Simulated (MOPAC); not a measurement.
# One shape, several levels: CH3BBrFO (SMILES BOC(F)Br)

We compute a comparison of 4 runs (PM3, PM6, PM6-D3H4, PM7) of CH3BBrFO. 

The calculation is run with MOPAC 23.2.5.

4 further runs of the same task are left out: 1 that didn't finish, 3 set aside as unsound or not needed.

**1. The structure to begin with**

CH3BBrFO has 8 atoms, charge 0, and is taken as a singlet. As SMILES, `BOC(F)Br`. The coordinates come from a GFN2-xTB relaxation. This is one conformer, not always the lowest.

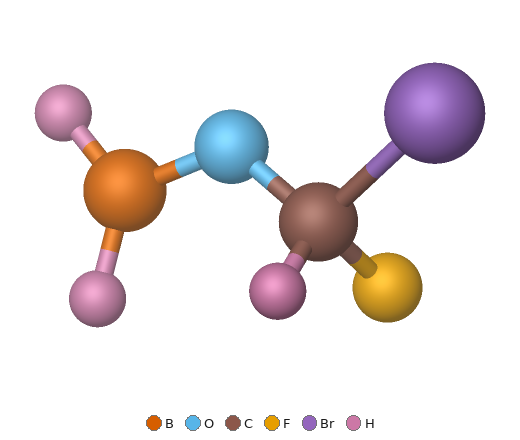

The structure, seen from a chosen angle (boron orange, oxygen blue, carbon brown, fluorine amber, bromine purple, hydrogen pink).

**2. Energy and forces at PM3 (run 1)**

Contents of job.mop:

```
DISP BONDS GRADIENTS 1SCF PM3 AUX(PRECISION=6) T=10M THREADS=1
CH3BBrFO gradient

B     -0.047930 +1     0.699680 +1     1.245770 +1
O     -0.525100 +1     0.408890 +1     0.027930 +1
C      0.065060 +1    -0.464860 +1    -0.824980 +1
F     -0.137750 +1    -1.740880 +1    -0.427420 +1
Br    -0.757770 +1    -0.253280 +1    -2.577580 +1
H      0.960840 +1     0.238670 +1     1.635960 +1
H     -0.707990 +1     1.437190 +1     1.861750 +1
H      1.150630 +1    -0.325420 +1    -0.941440 +1
```

Started as:

```console
$ mopac job.mop
```

job.out:

```text
MOPAC v23.2.5
PM3 CALCULATION RESULTS
[...]
           Empirical Formula: C H3 O B F Br  =     8 atoms
      MOLECULAR POINT GROUP   :   C1
[...]
     SCF FIELD WAS ACHIEVED
[...]
                              SUM =        -97.91964 KCAL/MOL = FINAL HEAT OF FORMATION
          TOTAL ENERGY            =      -1348.75257 EV
          ELECTRONIC ENERGY       =      -3526.56371 EV
          CORE-CORE REPULSION     =       2177.81113 EV
          COSMO AREA              =        121.63 SQUARE ANGSTROMS
          COSMO VOLUME            =        107.98 CUBIC ANGSTROMS
          GRADIENT NORM           =         83.08746          =       29.37585 PER ATOM
          IONIZATION POTENTIAL    =         11.575989 EV
          HOMO LUMO ENERGIES (EV) =        -11.576 -1.158
          NO. OF FILLED LEVELS    =         15
          MOLECULAR WEIGHT        =        140.7465         POINT GROUP:  C1
[...]
                             CARTESIAN COORDINATES
   1    B       -0.047930000     0.699680000     1.245770000
   2    O       -0.525100000     0.408890000     0.027930000
   3    C        0.065060000    -0.464860000    -0.824980000
   4    F       -0.137750000    -1.740880000    -0.427420000
   5   Br       -0.757770000    -0.253280000    -2.577580000
   6    H        0.960840000     0.238670000     1.635960000
   7    H       -0.707990000     1.437190000     1.861750000
   8    H        1.150630000    -0.325420000    -0.941440000
           Empirical Formula: C H3 O B F Br  =     8 atoms
      MOLECULAR POINT GROUP   :   C1
[...]
              NET ATOMIC CHARGES AND DIPOLE CONTRIBUTIONS
  ATOM NO.   TYPE          CHARGE      No. of ELECS.   s-Pop       p-Pop
    1          B          -0.138100        3.1381     1.07873     2.05937
    2          O          -0.098242        6.0982     1.71687     4.38137
    3          C           0.201012        3.7990     1.20279     2.59620
    4          F          -0.125754        7.1258     1.77747     5.34829
    5         Br          -0.067618        7.0676     1.97031     5.09730
    6          H           0.044807        0.9552     0.95519
    7          H           0.100254        0.8997     0.89975
    8          H           0.083641        0.9164     0.91636
 DIPOLE           X         Y         Z       TOTAL
 POINT-CHG.     1.000     0.641     0.330     1.232
 HYBRID         0.208    -0.155    -0.323     0.414
 SUM            1.208     0.486     0.007     1.302
[...]
 * JOB ENDED NORMALLY *
[...]
```

It took 0.04 s on 1 thread of Arm Neoverse N1, shared host.

**3. Energy and forces at PM6 (run 2)**

Contents of calc.mop:

```
PM6 1SCF BONDS GRADIENTS DISP AUX(PRECISION=6) THREADS=1
CH3BBrFO, PM6

B     -0.047930 1     0.699680 1     1.245770 1
O     -0.525100 1     0.408890 1     0.027930 1
C      0.065060 1    -0.464860 1    -0.824980 1
F     -0.137750 1    -1.740880 1    -0.427420 1
Br    -0.757770 1    -0.253280 1    -2.577580 1
H      0.960840 1     0.238670 1     1.635960 1
H     -0.707990 1     1.437190 1     1.861750 1
H      1.150630 1    -0.325420 1    -0.941440 1
```

Started as:

```console
$ mopac calc.mop
```

calc.out:

```text
MOPAC v23.2.5
PM6 CALCULATION RESULTS
[...]
           Empirical Formula: C H3 O B F Br  =     8 atoms
      MOLECULAR POINT GROUP   :   C1
[...]
     SCF FIELD WAS ACHIEVED
[...]
                              SUM =        -99.65296 KCAL/MOL = FINAL HEAT OF FORMATION
          TOTAL ENERGY            =      -1209.68071 EV
          ELECTRONIC ENERGY       =      -3282.08764 EV
          CORE-CORE REPULSION     =       2072.40694 EV
          COSMO AREA              =        121.63 SQUARE ANGSTROMS
          COSMO VOLUME            =        107.98 CUBIC ANGSTROMS
          GRADIENT NORM           =         75.12173          =       26.55954 PER ATOM
          IONIZATION POTENTIAL    =         11.196284 EV
          HOMO LUMO ENERGIES (EV) =        -11.196 -1.158
          NO. OF FILLED LEVELS    =         15
          MOLECULAR WEIGHT        =        140.7465         POINT GROUP:  C1
[...]
                             CARTESIAN COORDINATES
   1    B       -0.047930000     0.699680000     1.245770000
   2    O       -0.525100000     0.408890000     0.027930000
   3    C        0.065060000    -0.464860000    -0.824980000
   4    F       -0.137750000    -1.740880000    -0.427420000
   5   Br       -0.757770000    -0.253280000    -2.577580000
   6    H        0.960840000     0.238670000     1.635960000
   7    H       -0.707990000     1.437190000     1.861750000
   8    H        1.150630000    -0.325420000    -0.941440000
           Empirical Formula: C H3 O B F Br  =     8 atoms
      MOLECULAR POINT GROUP   :   C1
[...]
              NET ATOMIC CHARGES AND DIPOLE CONTRIBUTIONS
  ATOM NO.   TYPE          CHARGE      No. of ELECS.   s-Pop       p-Pop       d-Pop
    1          B           0.098055        2.9019     1.09779     1.80416
    2          O          -0.387084        6.3871     1.71930     4.66779
    3          C           0.317369        3.6826     1.13373     2.54890
    4          F          -0.172978        7.1730     1.97180     5.20117
    5         Br          -0.103811        7.1038     1.98978     5.10621     0.00782
    6          H           0.032119        0.9679     0.96788
    7          H           0.066886        0.9331     0.93311
    8          H           0.149444        0.8506     0.85056
 DIPOLE           X         Y         Z       TOTAL
 POINT-CHG.     2.292     0.698     1.092     2.633
 HYBRID        -0.552    -0.197    -0.681     0.899
 SUM            1.740     0.501     0.411     1.857
[...]
 * JOB ENDED NORMALLY *
[...]
```

Run time: 0.04 s. Hardware: 1 thread of Arm Neoverse N1, shared host.

Run 3 isn't shown in full; the table further down has it.

**4. Energy and forces at PM7 (run 4)**

Contents of job.mop:

```
PM7 1SCF DISP GRADIENTS BONDS AUX(PRECISION=9) THREADS=1
CH3BBrFO, PM7

B -0.047930 1 0.699680 1 1.245770 1
O -0.525100 1 0.408890 1 0.027930 1
C 0.065060 1 -0.464860 1 -0.824980 1
F -0.137750 1 -1.740880 1 -0.427420 1
Br -0.757770 1 -0.253280 1 -2.577580 1
H 0.960840 1 0.238670 1 1.635960 1
H -0.707990 1 1.437190 1 1.861750 1
H 1.150630 1 -0.325420 1 -0.941440 1
```

Started as:

```console
$ mopac job.mop
```

job.out:

```text
MOPAC v23.2.5
PM7 CALCULATION RESULTS
[...]
           Empirical Formula: C H3 O B F Br  =     8 atoms
      MOLECULAR POINT GROUP   :   C1
[...]
     SCF FIELD WAS ACHIEVED
[...]
                              SUM =       -103.13297 KCAL/MOL = FINAL HEAT OF FORMATION
          TOTAL ENERGY            =      -1203.75553 EV
          ELECTRONIC ENERGY       =      -3295.51555 EV
          CORE-CORE REPULSION     =       2091.76001 EV
          COSMO AREA              =        121.63 SQUARE ANGSTROMS
          COSMO VOLUME            =        107.98 CUBIC ANGSTROMS
          GRADIENT NORM           =         78.64168          =       27.80403 PER ATOM
          IONIZATION POTENTIAL    =         10.662885 EV
          HOMO LUMO ENERGIES (EV) =        -10.663 -0.495
          NO. OF FILLED LEVELS    =         15
          MOLECULAR WEIGHT        =        140.7465         POINT GROUP:  C1
[...]
                             CARTESIAN COORDINATES
   1    B       -0.047930000     0.699680000     1.245770000
   2    O       -0.525100000     0.408890000     0.027930000
   3    C        0.065060000    -0.464860000    -0.824980000
   4    F       -0.137750000    -1.740880000    -0.427420000
   5   Br       -0.757770000    -0.253280000    -2.577580000
   6    H        0.960840000     0.238670000     1.635960000
   7    H       -0.707990000     1.437190000     1.861750000
   8    H        1.150630000    -0.325420000    -0.941440000
           Empirical Formula: C H3 O B F Br  =     8 atoms
      MOLECULAR POINT GROUP   :   C1
[...]
              NET ATOMIC CHARGES AND DIPOLE CONTRIBUTIONS
  ATOM NO.   TYPE          CHARGE      No. of ELECS.   s-Pop       p-Pop       d-Pop
    1          B           0.188744        2.8113     0.80271     2.00855
    2          O          -0.458855        6.4589     1.75920     4.69966
    3          C           0.321473        3.6785     1.15734     2.52119
    4          F          -0.207000        7.2070     1.97027     5.23673
    5         Br          -0.076515        7.0765     1.96044     5.11266     0.00341
    6          H           0.024110        0.9759     0.97589
    7          H           0.060805        0.9392     0.93920
    8          H           0.147239        0.8528     0.85276
 DIPOLE           X         Y         Z       TOTAL
 POINT-CHG.     2.348     1.057     1.234     2.855
 HYBRID        -0.387    -0.325    -0.280     0.578
 SUM            1.961     0.731     0.953     2.300
[...]
 * JOB ENDED NORMALLY *
[...]
```

Wall time 0.04 s (1 thread of Arm Neoverse N1, shared host).

**5. The series**

| run | level | heat of formation (kcal/mol) | dipole moment (D) | HOMO energy (eV) | LUMO energy (eV) | wall time |
| --- | --- | --- | --- | --- | --- | --- |
| 1 | PM3 | -97.92 | 1.30 | -11.58 | -1.16 | 0.04 s |
| 2 | PM6 | -99.65 | 1.86 | -11.20 | -1.16 | 0.04 s |
| 3 | PM6-D3H4 | -99.47 | 1.86 | -11.20 | -1.16 | 0.04 s |
| 4 | PM7 | -103.13 | 2.30 | -10.66 | -0.49 | 0.04 s |

**6. Results**

```
                                        quantity            value
                             run 4: total energy     -44.23720 Eh
                            run 4: dipole moment           2.30 D
                              run 4: HOMO energy        -10.66 eV
                              run 4: LUMO energy         -0.49 eV
                            run 4: HOMO–LUMO gap         10.17 eV
                        run 4: dispersion energy     -1.96 kJ/mol
run 4: heat of formation at this unrelaxed shape  -103.1 kcal/mol
                 run 4: largest force on an atom       2.446 eV/Å
```

In words: The dipole moment (its size) runs from 1.30 D (PM3) to 2.30 D (PM7). The HOMO–LUMO gap runs from 10.04 eV (PM6) to 10.42 eV (PM3). Force-field and semi-empirical energies have zeros of their own, so their totals don't compare. All runs together took 0.16 s, the longest 0.04 s.
